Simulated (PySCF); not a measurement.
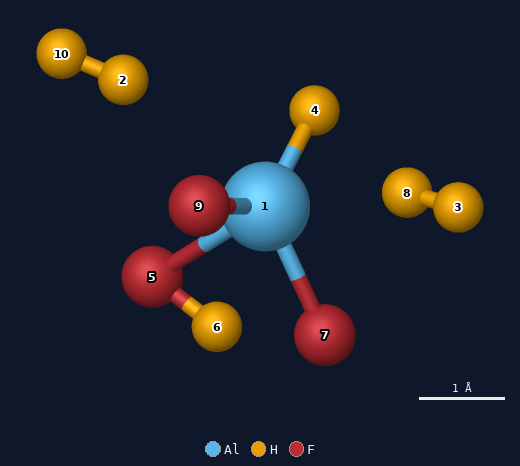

**Figure 1.** The structure as given in the input (ball-and-stick view, seen at a tilt; atoms are numbered from 1 in the order of the input). Sticks mark near contacts.

AlH$_{6}$F$_{3}$: geometry relaxation (part 1 of 2)

AlH$_{6}$F$_{3}$, computed with PBE0-D3(BJ)/def2-SVPD geometry optimisation, gas phase (PySCF 2.14.0).

## Input file
```
{"job": {"xc": "PBE0", "basis": "def2-SVPD", "d3": "d3bj", "grid": 2, "kind": "geom", "shake": 0.01}, "charge": 0, "multiplicity": 1, "parts": [{"atoms": "0-3", "charge": 0, "multiplicity": 1}, {"atoms": "4-5", "charge": 0, "multiplicity": 1}, {"atoms": "6-7", "charge": 0, "multiplicity": 1}, {"atoms": "8-9", "charge": 0, "multiplicity": 1}]}
Al    -0.700511     0.633763     0.537819
H     -0.348728     1.090469    -1.685308
H      0.971603     0.348614     2.780677
H     -0.030179    -0.551260    -0.058249
F     -2.444537     0.827087    -0.358209
H     -2.521159     0.618992     0.611189
F     -1.820283     0.260328     1.797198
H      0.633086     0.347656     2.059731
F     -0.164862     2.218186     0.604682
H     -0.387629     1.459557    -2.391446
```

The first line tells a small driver script what to run in PySCF; the rest is the geometry in Å.

Hardware: 1 CPU thread, shared host.

Command:
```bash
OMP_NUM_THREADS=1 python <driver script> task.json out
```

## Log
```
step   0  E = -544.94584740  max force = 0.033279
step   1  E = -544.95972519  max force = 0.018426
step   2  E = -544.96483915  max force = 0.010153
step   3  E = -544.96681037  max force = 0.025207
step   4  E = -544.96832472  max force = 0.014050
step   5  E = -544.96945923  max force = 0.003962
step   6  E = -544.96980069  max force = 0.005088
step   7  E = -544.96995945  max force = 0.007518
step   8  E = -544.97033524  max force = 0.002744
step   9  E = -544.97048658  max force = 0.001570
step  10  E = -544.97058233  max force = 0.001322
step  11  E = -544.97063000  max force = 0.000900
step  12  E = -544.97065197  max force = 0.000602
step  13  E = -544.97067590  max force = 0.000680
step  14  E = -544.97070752  max force = 0.000892
step  15  E = -544.97074362  max force = 0.001128
step  16  E = -544.97078562  max force = 0.001018
step  17  E = -544.97083840  max force = 0.000646
step  18  E = -544.97089647  max force = 0.001233
step  19  E = -544.97094623  max force = 0.001129
step  20  E = -544.97098792  max force = 0.000686
step  21  E = -544.97100765  max force = 0.000282
step  22  E = -544.97102166  max force = 0.000674
step  23  E = -544.97103152  max force = 0.000676
step  24  E = -544.97103857  max force = 0.000347
optimisation converged
```

## Trajectory as extended XYZ (Å, eV, eV/Å), 25 frames, from step=0 to step=24
```
10
Properties=species:S:1:pos:R:3:forces:R:3 step=0 energy=-14828.73181
Al   -0.7005    0.6338    0.5378    0.6249   1.1200  -0.0469
H    -0.3487    1.0905   -1.6853    0.0782   0.5793  -1.3944
H     0.9716    0.3486    2.7807   -0.5373   0.0231  -1.0442
H    -0.0302   -0.5513   -0.0583    0.6807  -0.9814  -0.5520
F    -2.4445    0.8271   -0.3582    0.3615  -0.0252   0.4520
H    -2.5212    0.6190    0.6112   -1.7113  -0.1723   0.1855
F    -1.8203    0.2603    1.7972   -0.4992   0.1259  -0.0399
H     0.6331    0.3477    2.0597    0.9499  -0.1204   1.3932
F    -0.1649    2.2182    0.6047    0.0166  -0.0181  -0.0059
H    -0.3876    1.4596   -2.3914    0.0359  -0.5309   1.0526
10
Properties=species:S:1:pos:R:3:forces:R:3 step=1 energy=-14829.10945
Al   -0.7214    0.6397    0.5323    0.4551   0.3619  -0.0570
H    -0.2976    1.0670   -1.7639    0.1392  -0.0874  -0.1519
H     0.8310    0.4301    2.8182   -0.1147   0.1058   0.2035
H     0.0019   -0.5672   -0.0826    0.2496  -0.2884  -0.1653
F    -2.4829    0.8223   -0.3345    0.1963   0.0241   0.2026
H    -2.6327    0.6185    0.6284   -0.9475  -0.1199   0.0176
F    -1.8715    0.2788    1.7824   -0.2587   0.0322   0.1631
H     0.8266    0.2544    2.0853    0.3037  -0.1831  -0.1108
F    -0.1716    2.2160    0.6006    0.0392   0.0460  -0.0034
H    -0.4262    1.4945   -2.3733   -0.0621   0.1090  -0.0983
10
Properties=species:S:1:pos:R:3:forces:R:3 step=2 energy=-14829.24861
Al   -0.7673    0.6536    0.5799    0.3747   0.0890  -0.0698
H    -0.2443    1.0438   -1.8444    0.0787  -0.0053  -0.1989
H     0.7843    0.4548    2.8252   -0.0262  -0.0788  -0.3687
H     0.0009   -0.5508   -0.0525    0.0036   0.0165   0.0072
F    -2.5299    0.8206   -0.3078    0.0856  -0.0077   0.2106
H    -2.7405    0.6151    0.6427   -0.5221  -0.0351  -0.1742
F    -1.9482    0.3052    1.8145   -0.0730  -0.0269   0.1632
H     0.9511    0.1979    2.1164    0.0950   0.0358   0.3961
F    -0.2215    2.2331    0.6444    0.0143   0.0013  -0.0110
H    -0.4477    1.5265   -2.3958   -0.0306   0.0112   0.0456
10
Properties=species:S:1:pos:R:3:forces:R:3 step=3 energy=-14829.30225
Al   -0.8333    0.6856    0.6757    0.0940  -0.2359   0.0727
H    -0.1443    1.0112   -2.0317    0.1922  -0.2760   0.0963
H     0.7068    0.4667    2.7266   -1.1412   0.9230   1.2962
H    -0.0128   -0.5012    0.0248   -0.2279   0.2183   0.1049
F    -2.5985    0.8185   -0.2542   -0.1558  -0.1063   0.4442
H    -2.9184    0.6019    0.6558    0.1036   0.1163  -0.4820
F    -2.0348    0.3332    1.9077    0.2308  -0.0035  -0.1340
H     1.1339    0.1316    2.2618    1.1122  -0.8954  -1.2359
F    -0.2993    2.2705    0.7314   -0.0257  -0.0222  -0.0157
H    -0.4895    1.5696   -2.3953   -0.1822   0.2817  -0.1465
10
Properties=species:S:1:pos:R:3:forces:R:3 step=4 energy=-14829.34345
Al   -0.8512    0.6973    0.7164   -0.0953  -0.2311   0.2864
H    -0.0918    0.9964   -2.1449   -0.0547   0.0808  -0.0721
H     0.6506    0.4890    2.7025    0.6929  -0.4247  -0.3211
H    -0.0423   -0.4738    0.0572   -0.1360   0.0790  -0.0110
F    -2.6255    0.8172   -0.2221   -0.1854  -0.1034   0.4040
H    -2.9858    0.5907    0.6571    0.1936   0.1261  -0.4092
F    -2.0308    0.3251    1.9643    0.2934   0.0557  -0.3064
H     1.2160    0.0943    2.3153   -0.7225   0.4719   0.4195
F    -0.3245    2.2843    0.7666   -0.0406   0.0141  -0.0361
H    -0.5136    1.5887   -2.3775    0.0546  -0.0683   0.0461
10
Properties=species:S:1:pos:R:3:forces:R:3 step=5 energy=-14829.37432
Al   -0.8336    0.6776    0.6846    0.0000  -0.0643   0.2038
H    -0.1051    0.9972   -2.1194   -0.0614   0.0994  -0.0974
H     0.6835    0.4911    2.7595    0.1684  -0.1110  -0.1244
H    -0.0581   -0.4963    0.0094   -0.0252  -0.0025  -0.0261
F    -2.6178    0.8152   -0.2256   -0.0864  -0.0181   0.0904
H    -2.9491    0.5915    0.6587    0.0080   0.0486  -0.1672
F    -1.9957    0.3085    1.9327    0.1539  -0.0011  -0.0646
H     1.1591    0.1163    2.2839   -0.1989   0.1335   0.1598
F    -0.3035    2.2638    0.7312   -0.0221   0.0031  -0.0347
H    -0.5105    1.5906   -2.3792    0.0636  -0.0876   0.0605
10
Properties=species:S:1:pos:R:3:forces:R:3 step=6 energy=-14829.38362
Al   -0.8250    0.6632    0.6881    0.0541  -0.0350   0.1586
H    -0.1001    1.0016   -2.1594    0.1747  -0.2478   0.0412
H     0.6918    0.4969    2.7833   -0.0278   0.0308   0.0348
H    -0.0701   -0.5102   -0.0083    0.0069  -0.0131  -0.0214
F    -2.6184    0.8108   -0.2175   -0.0294   0.0059   0.0037
H    -2.9514    0.5871    0.6584   -0.0660   0.0167  -0.0469
F    -1.9645    0.2913    1.9449    0.0747  -0.0044  -0.0362
H     1.1373    0.1248    2.2909    0.0039  -0.0179  -0.0223
F    -0.2976    2.2506    0.7217   -0.0174   0.0032  -0.0354
H    -0.5121    1.5944   -2.3687   -0.1738   0.2616  -0.0760
10
Properties=species:S:1:pos:R:3:forces:R:3 step=7 energy=-14829.38794
Al   -0.8105    0.6345    0.7144    0.1265   0.0058   0.0250
H    -0.0728    0.9989   -2.2643   -0.2432   0.3207  -0.0693
H     0.6953    0.5105    2.8145   -0.3452   0.3032   0.3706
H    -0.0907   -0.5324   -0.0265    0.0479  -0.0258  -0.0039
F    -2.6213    0.7983   -0.1928    0.0990   0.0610  -0.2130
H    -2.9739    0.5750    0.6597   -0.1961  -0.0492   0.2188
F    -1.9105    0.2587    1.9841   -0.0555  -0.0187   0.0381
H     1.1122    0.1350    2.3225    0.3334  -0.3006  -0.3866
F    -0.2930    2.2258    0.7146   -0.0080   0.0067  -0.0218
H    -0.5269    1.6177   -2.3487    0.2412  -0.3031   0.0421
10
Properties=species:S:1:pos:R:3:forces:R:3 step=8 energy=-14829.39816
Al   -0.8101    0.6297    0.7318    0.0968  -0.0041   0.0096
H    -0.0717    1.0069   -2.2950   -0.0203   0.0144  -0.0205
H     0.6840    0.5164    2.8108   -0.1079   0.0946   0.1025
H    -0.0852   -0.5334   -0.0120    0.0333  -0.0204   0.0028
F    -2.6205    0.7930   -0.1850    0.0562   0.0370  -0.1411
H    -2.9884    0.5707    0.6625   -0.1225  -0.0217   0.1288
F    -1.9162    0.2566    1.9966   -0.0345  -0.0234   0.0459
H     1.1247    0.1289    2.3315    0.0896  -0.0872  -0.1134
F    -0.2965    2.2225    0.7232   -0.0086   0.0080  -0.0134
H    -0.5236    1.6168   -2.3445    0.0180   0.0028  -0.0012
10
Properties=species:S:1:pos:R:3:forces:R:3 step=9 energy=-14829.40228
Al   -0.8023    0.6140    0.7591    0.0713  -0.0209  -0.0136
H    -0.0690    1.0161   -2.3472    0.0361  -0.0654  -0.0118
H     0.6739    0.5259    2.8136    0.0038  -0.0003  -0.0082
H    -0.0740   -0.5461    0.0104    0.0155  -0.0054   0.0103
F    -2.6136    0.7819   -0.1740    0.0173   0.0005  -0.0161
H    -3.0041    0.5630    0.6647   -0.0430   0.0064   0.0186
F    -1.9095    0.2410    2.0211   -0.0285  -0.0123   0.0241
H     1.1239    0.1279    2.3429   -0.0235   0.0095   0.0000
F    -0.2960    2.2094    0.7336   -0.0104   0.0072  -0.0012
H    -0.5211    1.6244   -2.3391   -0.0388   0.0807  -0.0020
10
Properties=species:S:1:pos:R:3:forces:R:3 step=10 energy=-14829.40488
Al   -0.7870    0.5893    0.7933    0.0398  -0.0196  -0.0386
H    -0.0695    1.0284   -2.4077    0.0258  -0.0555  -0.0098
H     0.6641    0.5382    2.8207    0.0467  -0.0400  -0.0526
H    -0.0549   -0.5668    0.0396    0.0029   0.0015   0.0134
F    -2.5982    0.7640   -0.1605    0.0043  -0.0165   0.0271
H    -3.0147    0.5514    0.6656    0.0039   0.0143  -0.0208
F    -1.8988    0.2173    2.0487   -0.0226  -0.0069   0.0195
H     1.1111    0.1309    2.3515   -0.0642   0.0472   0.0464
F    -0.2911    2.1881    0.7481   -0.0081   0.0076   0.0108
H    -0.5162    1.6368   -2.3344   -0.0286   0.0680   0.0046
10
Properties=species:S:1:pos:R:3:forces:R:3 step=11 energy=-14829.40618
Al   -0.7699    0.5665    0.8202    0.0046  -0.0121  -0.0317
H    -0.0756    1.0380   -2.4475   -0.0026  -0.0183  -0.0021
H     0.6561    0.5487    2.8262    0.0327  -0.0312  -0.0443
H    -0.0307   -0.5872    0.0686   -0.0050   0.0042   0.0078
F    -2.5776    0.7452   -0.1530   -0.0032  -0.0247   0.0463
H    -3.0138    0.5390    0.6633    0.0324   0.0145  -0.0384
F    -1.8902    0.1943    2.0676   -0.0082   0.0008   0.0021
H     1.0924    0.1355    2.3527   -0.0441   0.0342   0.0428
F    -0.2840    2.1687    0.7639   -0.0068   0.0050   0.0136
H    -0.5097    1.6509   -2.3331    0.0001   0.0277   0.0038
10
Properties=species:S:1:pos:R:3:forces:R:3 step=12 energy=-14829.40678
Al   -0.7579    0.5538    0.8321   -0.0187  -0.0024  -0.0151
H    -0.0837    1.0417   -2.4599   -0.0171   0.0035   0.0028
H     0.6500    0.5547    2.8265    0.0042  -0.0053  -0.0154
H    -0.0121   -0.5981    0.0849   -0.0055   0.0029   0.0001
F    -2.5604    0.7307   -0.1530    0.0012  -0.0187   0.0223
H    -3.0053    0.5283    0.6587    0.0310   0.0072  -0.0211
F    -1.8867    0.1808    2.0724    0.0048   0.0024  -0.0055
H     1.0795    0.1378    2.3520   -0.0104   0.0055   0.0195
F    -0.2798    2.1588    0.7749   -0.0046   0.0009   0.0102
H    -0.5038    1.6630   -2.3334    0.0151   0.0040   0.0022
10
Properties=species:S:1:pos:R:3:forces:R:3 step=13 energy=-14829.40743
Al   -0.7458    0.5441    0.8361   -0.0350   0.0071   0.0071
H    -0.0968    1.0425   -2.4586   -0.0254   0.0202   0.0047
H     0.6421    0.5605    2.8235   -0.0230   0.0225   0.0162
H     0.0086   -0.6056    0.0948   -0.0020   0.0006  -0.0087
F    -2.5407    0.7136   -0.1600    0.0034  -0.0091  -0.0055
H    -2.9894    0.5138    0.6500    0.0210  -0.0011  -0.0010
F    -1.8839    0.1683    2.0686    0.0151   0.0017  -0.0119
H     1.0677    0.1383    2.3525    0.0219  -0.0238  -0.0059
F    -0.2774    2.1523    0.7843   -0.0002  -0.0042   0.0028
H    -0.4957    1.6785   -2.3335    0.0241  -0.0139   0.0024
```

Cost: the PBE0-D3(BJ)/def2-SVPD geometry optimisation behind this (10 atoms in its input) took 2.3 min (wall time) on one thread of Arm Neoverse V2, with a peak memory of 0.6 GiB. The machine was shared with other jobs.
